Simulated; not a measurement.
Geometry relaxation, with input and output: B (part 1 of 2)

System: B (Fm-3m, 1 atom in the cell).
Method: DFT, PBEsol, PAW with the program's default frozen-core files, scalar-relativistic, no spin polarisation.

The structure was built on a prototype by a generator; it need not be a known phase. It belongs to a series of runs on one base structure; here: cell relaxed at zero pressure.

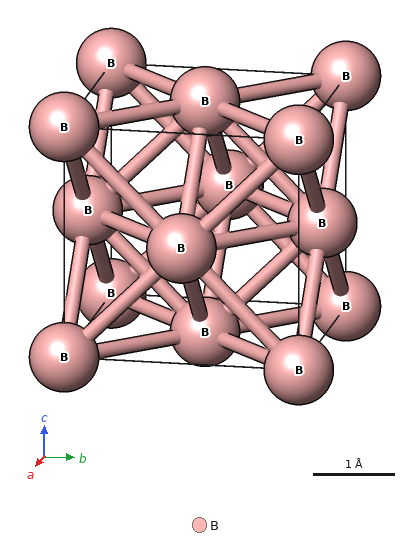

*The input geometry (ball-and-stick view of the cell 4 times as large as that of the calculation, set on its symmetry axes, seen slightly off an axis). An atom can appear more than once, as a periodic image.*

Near neighbours in the periodic cell (some may lie outside the picture): B has 12 B at 2.09 Å.

## Input
```yaml
crystal:
  lattice:
    - [0.0, 1.4812480342, 1.4812480342]
    - [1.4812480342, 0.0, 1.4812480342]
    - [1.4812480342, 1.4812480342, 0.0]
  atoms:
    - { symbol: B, position: [0.0, 0.0, 0.0] }
kpoints:
  mp_grid: { grid: [23, 23, 23] }
scf:
  occupations: { method: fermi_dirac, width: 0.1 }
hamiltonian:
  xc: pbesol
  pseudopotentials: { kind: paw }
output:
  forces: true
  stress: true
  write_density: true
  write_potential: true
  elf: true
  volumetric_format: npy
relax:
  f_tol: 0.005
  max_steps: 40
  cell: {}
```

Command:
```bash
dft run input.yaml --threads 1 --pin off --max-ram 3584MiB --backend cpu --events-out ev --progress --plain --runs-dir out
```

## What the program printed
```
Engine: dft, x86_64-unknown-linux-gnu
Pseudopotentials: kind: paw
Pseudopotential: B, paw, valence charge 3, recommended cutoff 420 eV (normal), B.paw
Functional definition: PBEsol
  exchange = pbesol_x
  correlation = pbesol_c
Crystal: 1 atoms, lattice volume = 6.500 Å³
Basis set: ecut = 420 eV, 137 PW (Γ), exchange–correlation on 30×30×30 points (8 copies of the dense FFT grid, shifted against one another)
Bands: 6, of which v1, the nominal top of the filled ones, is band 2 counted from 1 (1 counted from 0)
Symmetry: 48 space group operations
Space group: Fm-3m (ITA 225), of the structure as read, at distance tolerance 1.9e-5 Å
k-points: 364 of 12167
Non-local potential: B, projectors of the file, l = 0: 2, l = 1: 2, l = 2: 1
PAW form: soft (Blöchl's): semilocal exchange-correlation on the pseudo side does not see the compensation charge
PAW frozen core: B, regenerated for the run's functional, and the local potential with it (the file was generated under x = pbe(κ = 0.804, μ = 0.2195149727645171), c = pbe(β = 0.06672455060314922))
PAW one-centre angular grid: B, 110 points (default); XC on 64 Gauss nodes
Initial density: superposition of atomic densities (neutral atoms: chi_scale 0, normalization atom), corrected by the library's trained network
Initial wavefunctions: pseudopotential atomic-orbital guess
Functional: x = pbesol(κ = 0.804, μ = 0.12345679012345678), c = pbesol(β = 0.046)
SCF iter   1: F=—  HF=-151.328014 eV  |F-HF|=—  |Δ(HF+E_count)|=         —  Δρ=2.40e-3  dr2=1.34e-4  ethr=1.77e-3  ⟨swp⟩=4.5  Hψ=16255  notcnv=0
preconditioner: auto → none  [metal: Δε(μ)=0.016 eV  Ē_g=22.689 eV  σ=0.100 eV  W_gap=0.04  n_scr=0 (ndim 8)  ℏωp=25.2 eV  f_vac=0.000  D(μ)=0.21/eV (n_scr^D=0)]
SCF iter   2: F=—  HF=-151.327964 eV  |F-HF|=—  |Δ(HF+E_count)|=   4.99e-5  Δρ=1.14e-3  dr2=2.91e-5  ethr=4.46e-6  ⟨swp⟩=1.1  Hψ=5120  notcnv=0
SCF iter   3: F=—  HF=-151.327965 eV  |F-HF|=—  |Δ(HF+E_count)|=   1.73e-6  Δρ=8.52e-5  dr2=2.43e-7  ethr=9.71e-7  ⟨swp⟩=1.0  Hψ=2060  notcnv=0
iter 4 did not close the SCF: its close was put off for the readings that it lacked (scf_convergence_deferred on its scf_iter line)
SCF iter   4: F=-151.327965 eV  HF=-151.327965 eV  |F-HF|=1.11e-8  |Δ(HF+E_count)|=   5.07e-8  Δρ=3.71e-5  dr2=4.59e-8  ethr=8.10e-9  ⟨swp⟩=1.2  Hψ=2119  notcnv=0
iter 5 did not close the SCF: its close was put off for the readings that it lacked (scf_convergence_deferred on its scf_iter line)
SCF iter   5: F=-151.327965 eV  HF=-151.327965 eV  |F-HF|=1.71e-11  |Δ(HF+E_count)|=   1.00e-8  Δρ=2.46e-6  dr2=2.08e-10  ethr=1.53e-9  ⟨swp⟩=1.0  Hψ=2060  notcnv=0
SCF iter   6: F=-151.327965 eV  HF=-151.327965 eV  |F-HF|=1.72e-11  |Δ(HF+E_count)|=  1.79e-12  Δρ=1.28e-6  dr2=6.62e-11  ethr=6.93e-12  ⟨swp⟩=3.4  Hψ=6515  notcnv=0
SCF 1 converged in 6 iterations: F = -151.327965 eV  dr2 = 6.62e-11
  greatest PAW one-centre occupation: 0.485 electrons in one spin orbital (limit 2), on the B atom at site 0 (counted from 0), in its partial waves of l = 0
relax step   1: F+E_penalty+E_count = -151.32796541 eV  Δ(F+E_penalty+E_count) = +0.000e0 eV  max|allowed force component| = 0.000e0 eV/Å  Δτ_max = 0.0000 Å  P = -24.860 GPa  Ω = 6.500 Å³  (6 SCF iters, dr2 threshold 1.00e-7 eV, accepted)
Crystal: 1 atoms, lattice volume = 6.128 Å³
Basis set: ecut = 420 eV, 113 PW (Γ), exchange–correlation on 30×30×30 points (8 copies of the dense FFT grid, shifted against one another)
Initial density: handed on by an earlier stage of this run
Initial wavefunctions: those handed on with the density
iter 1 solved again at ethr=1.21e-5 eV; its pass at ethr=3.10e-3 eV (dr2=3.62e-4 eV) is discarded
SCF iter   1: F=—  HF=-151.373044 eV  |F-HF|=—  |Δ(HF+E_count)|=         —  Δρ=3.41e-3  dr2=3.65e-4  ethr=1.21e-5  ⟨swp⟩=1.0  Hψ=19902  notcnv=0
preconditioner: auto → none  [metal: Δε(μ)=0.058 eV  Ē_g=23.648 eV  σ=0.100 eV  W_gap=0.14  n_scr=0 (ndim 8)  ℏωp=26.0 eV  f_vac=0.000  D(μ)=0.21/eV (n_scr^D=0)]
SCF iter   2: F=—  HF=-151.372964 eV  |F-HF|=—  |Δ(HF+E_count)|=   7.99e-5  Δρ=1.61e-3  dr2=7.86e-5  ethr=1.21e-5  ⟨swp⟩=1.0  Hψ=2184  notcnv=0
SCF iter   3: F=—  HF=-151.372945 eV  |F-HF|=—  |Δ(HF+E_count)|=   1.95e-5  Δρ=3.86e-5  dr2=3.50e-8  ethr=3.33e-9  ⟨swp⟩=6.1  Hψ=8254  notcnv=0
SCF iter   4: F=-151.372945 eV  HF=-151.372945 eV  |F-HF|=3.52e-12  |Δ(HF+E_count)|=   9.85e-9  Δρ=1.34e-6  dr2=3.69e-11  ethr=1.17e-9  ⟨swp⟩=4.2  Hψ=7373  notcnv=0
SCF 2 converged in 4 iterations: F = -151.372945 eV  dr2 = 3.69e-11
  greatest PAW one-centre occupation: 0.491 electrons in one spin orbital (limit 2), on the B atom at site 0 (counted from 0), in its partial waves of l = 0
relax step   2: F+E_penalty+E_count = -151.37294499 eV  Δ(F+E_penalty+E_count) = -4.498e-2 eV  max|allowed force component| = 0.000e0 eV/Å  Δτ_max = 0.0000 Å  P = -12.683 GPa  Ω = 6.128 Å³  energy of the carried Pulay correction = +6.489e-4 eV  (4 SCF iters, dr2 threshold 1.00e-7 eV, accepted)
Crystal: 1 atoms, lattice volume = 5.783 Å³
iter 1 solved again at ethr=1.24e-5 eV; its pass at ethr=3.10e-3 eV (dr2=3.72e-4 eV) is discarded
SCF iter   1: F=—  HF=-151.385527 eV  |F-HF|=—  |Δ(HF+E_count)|=         —  Δρ=3.66e-3  dr2=3.74e-4  ethr=1.24e-5  ⟨swp⟩=1.0  Hψ=19896  notcnv=0
preconditioner: auto → none  [metal: Δε(μ)=0.030 eV  Ē_g=24.636 eV  σ=0.100 eV  W_gap=0.08  n_scr=0 (ndim 8)  ℏωp=26.7 eV  f_vac=0.000  D(μ)=0.20/eV (n_scr^D=0)]
SCF iter   2: F=—  HF=-151.385449 eV  |F-HF|=—  |Δ(HF+E_count)|=   7.83e-5  Δρ=1.73e-3  dr2=8.16e-5  ethr=1.24e-5  ⟨swp⟩=1.0  Hψ=2184  notcnv=0
SCF iter   3: F=—  HF=-151.385429 eV  |F-HF|=—  |Δ(HF+E_count)|=   1.96e-5  Δρ=3.85e-5  dr2=3.13e-8  ethr=3.33e-9  ⟨swp⟩=6.2  Hψ=8253  notcnv=0
SCF iter   4: F=-151.385429 eV  HF=-151.385429 eV  |F-HF|=6.42e-12  |Δ(HF+E_count)|=   8.69e-9  Δρ=1.79e-6  dr2=5.91e-11  ethr=1.04e-9  ⟨swp⟩=4.2  Hψ=7358  notcnv=0
SCF 3 converged in 4 iterations: F = -151.385429 eV  dr2 = 5.91e-11
  greatest PAW one-centre occupation: 0.498 electrons in one spin orbital (limit 2), on the B atom at site 0 (counted from 0), in its partial waves of l = 0
relax step   3: F+E_penalty+E_count = -151.38542927 eV  Δ(F+E_penalty+E_count) = -1.248e-2 eV  max|allowed force component| = 0.000e0 eV/Å  Δτ_max = 0.0000 Å  P = +2.366 GPa  Ω = 5.783 Å³  energy of the carried Pulay correction = +1.285e-3 eV  (4 SCF iters, dr2 threshold 1.00e-7 eV, accepted)
Crystal: 1 atoms, lattice volume = 5.831 Å³
iter 1 solved again at ethr=2.74e-7 eV; its pass at ethr=3.10e-3 eV (dr2=8.22e-6 eV) is discarded
SCF iter   1: F=—  HF=-151.385694 eV  |F-HF|=—  |Δ(HF+E_count)|=         —  Δρ=5.41e-4  dr2=8.24e-6  ethr=2.74e-7  ⟨swp⟩=1.0  Hψ=18449  notcnv=0
preconditioner: auto → none  [metal: Δε(μ)=0.018 eV  Ē_g=24.494 eV  σ=0.100 eV  W_gap=0.04  n_scr=0 (ndim 8)  ℏωp=26.6 eV  f_vac=0.000  D(μ)=0.20/eV (n_scr^D=0)]
SCF iter   2: F=—  HF=-151.385693 eV  |F-HF|=—  |Δ(HF+E_count)|=   1.15e-6  Δρ=2.57e-4  dr2=1.81e-6  ethr=2.74e-7  ⟨swp⟩=1.0  Hψ=2184  notcnv=0
SCF iter   3: F=-151.385692 eV  HF=-151.385692 eV  |F-HF|=2.23e-10  |Δ(HF+E_count)|=   4.10e-7  Δρ=5.68e-6  dr2=6.97e-10  ethr=3.33e-9  ⟨swp⟩=5.0  Hψ=7660  notcnv=0
SCF 4 converged in 3 iterations: F = -151.385692 eV  dr2 = 6.97e-10
  greatest PAW one-centre occupation: 0.497 electrons in one spin orbital (limit 2), on the B atom at site 0 (counted from 0), in its partial waves of l = 0
relax step   4: F+E_penalty+E_count = -151.38569219 eV  Δ(F+E_penalty+E_count) = -2.629e-4 eV  max|allowed force component| = 0.000e0 eV/Å  Δτ_max = 0.0000 Å  P = +0.003 GPa  Ω = 5.831 Å³  energy of the carried Pulay correction = +1.194e-3 eV  (3 SCF iters, dr2 threshold 1.00e-7 eV, accepted)
Initial wavefunctions: pseudopotential atomic-orbital guess (no wavefunctions were taken with the density)
iter 1 solved again at ethr=3.01e-8 eV; its pass at ethr=3.10e-3 eV (dr2=9.02e-7 eV) is discarded
SCF iter   1: F=—  HF=-151.385065 eV  |F-HF|=—  |Δ(HF+E_count)|=         —  Δρ=2.20e-4  dr2=2.60e-7  ethr=3.01e-8  ⟨swp⟩=2.0  Hψ=22033  notcnv=0
SCF iter   2: F=—  HF=-151.385066 eV  |F-HF|=—  |Δ(HF+E_count)|=   8.71e-7  Δρ=1.11e-4  dr2=6.61e-8  ethr=8.66e-9  ⟨swp⟩=1.0  Hψ=2184  notcnv=0
SCF iter   3: F=-151.385066 eV  HF=-151.385066 eV  |F-HF|=3.41e-13  |Δ(HF+E_count)|=   1.48e-7  Δρ=5.16e-7  dr2=4.67e-12  ethr=1.00e-12  ⟨swp⟩=4.7  Hψ=7438  notcnv=0
SCF 5 converged in 3 iterations: F = -151.385066 eV  dr2 = 4.67e-12
relax step   5: F+E_penalty+E_count = -151.38506605 eV  Δ(F+E_penalty+E_count) = +6.261e-4 eV  max|allowed force component| = 0.000e0 eV/Å  Δτ_max = 0.0000 Å  P = -0.239 GPa  Ω = 5.831 Å³  stress off target by 2.39e-1 GPa  SCF on the basis re-selected at this cell (its energy is not comparable with the rows above)  (3 SCF iters)
basis re-selected at this cell: Δ(F+E_penalty+E_count) = +6.261e-4 eV, ΔP = -0.242 GPa vs the last step (what re-selecting the basis moved, of the pressure what is left beyond the Pulay correction that the steps carried, after the strain that the cell walked since its last selection, with what the two solves' SCF thresholds leave and, on support functions, any second-order correction that the steps lacked; it is no measure of the basis error at this ecutwfc). This SCF's stress stands 2.39e-1 GPa from its target on what of the cell is left free (relax.cell.stress_tol is 5.00e-2 GPa) and its largest allowed force component is 0.00e0 eV/Å (relax.f_tol is 5.00e-3 eV/Å): not within both, so this SCF does not close the relaxation
Crystal: 1 atoms, lattice volume = 5.826 Å³
iter 1 solved again at ethr=2.81e-9 eV; its pass at ethr=3.10e-3 eV (dr2=8.43e-8 eV) is discarded
SCF iter   1: F=—  HF=-151.385076 eV  |F-HF|=—  |Δ(HF+E_count)|=         —  Δρ=5.47e-5  dr2=8.44e-8  ethr=2.81e-9  ⟨swp⟩=1.0  Hψ=18331  notcnv=0
preconditioner: auto → none  [metal: Δε(μ)=0.017 eV  Ē_g=24.509 eV  σ=0.100 eV  W_gap=0.04  n_scr=0 (ndim 8)  ℏωp=26.6 eV  f_vac=0.000  D(μ)=0.20/eV (n_scr^D=0)]
SCF iter   2: F=-151.385077 eV  HF=-151.385077 eV  |F-HF|=4.66e-9  |Δ(HF+E_count)|=   4.19e-7  Δρ=2.60e-5  dr2=1.85e-8  ethr=2.81e-9  ⟨swp⟩=5.0  Hψ=5501  notcnv=0
SCF 6 converged in 2 iterations: F = -151.385077 eV  dr2 = 1.85e-8
relax step   6: F+E_penalty+E_count = -151.38507651 eV  Δ(F+E_penalty+E_count) = -1.047e-5 eV  max|allowed force component| = 0.000e0 eV/Å  Δτ_max = 0.0000 Å  P = -0.003 GPa  Ω = 5.826 Å³  energy of the carried Pulay correction = +6.771e-6 eV  (2 SCF iters, dr2 threshold 1.00e-7 eV, accepted)
iter 1 solved again at ethr=3.05e-8 eV; its pass at ethr=3.10e-3 eV (dr2=9.15e-7 eV) is discarded
SCF iter   1: F=—  HF=-151.385069 eV  |F-HF|=—  |Δ(HF+E_count)|=         —  Δρ=2.64e-5  dr2=1.84e-8  ethr=3.05e-8  ⟨swp⟩=2.0  Hψ=21987  notcnv=0
SCF iter   2: F=—  HF=-151.385069 eV  |F-HF|=—  |Δ(HF+E_count)|=   4.32e-7  Δρ=1.27e-5  dr2=4.18e-9  ethr=6.14e-10  ⟨swp⟩=1.0  Hψ=2186  notcnv=0
SCF iter   3: F=-151.385069 eV  HF=-151.385069 eV  |F-HF|=3.98e-13  |Δ(HF+E_count)|=  8.41e-10  Δρ=2.19e-7  dr2=1.21e-12  ethr=1.00e-12  ⟨swp⟩=4.0  Hψ=7102  notcnv=0
SCF 7 converged in 3 iterations: F = -151.385069 eV  dr2 = 1.21e-12
relax step   7: F+E_penalty+E_count = -151.38506936 eV  Δ(F+E_penalty+E_count) = +7.157e-6 eV  max|allowed force component| = 0.000e0 eV/Å  Δτ_max = 0.0000 Å  P = -0.004 GPa  Ω = 5.826 Å³  stress off target by 3.84e-3 GPa  SCF on the basis re-selected at this cell (its energy is not comparable with the rows above)  (3 SCF iters)
```

Timing: the run behind this took 21 s on one thread of AMD EPYC 7571, with a peak memory of 0.35 GiB. The host was shared with other jobs. The program was a development build.
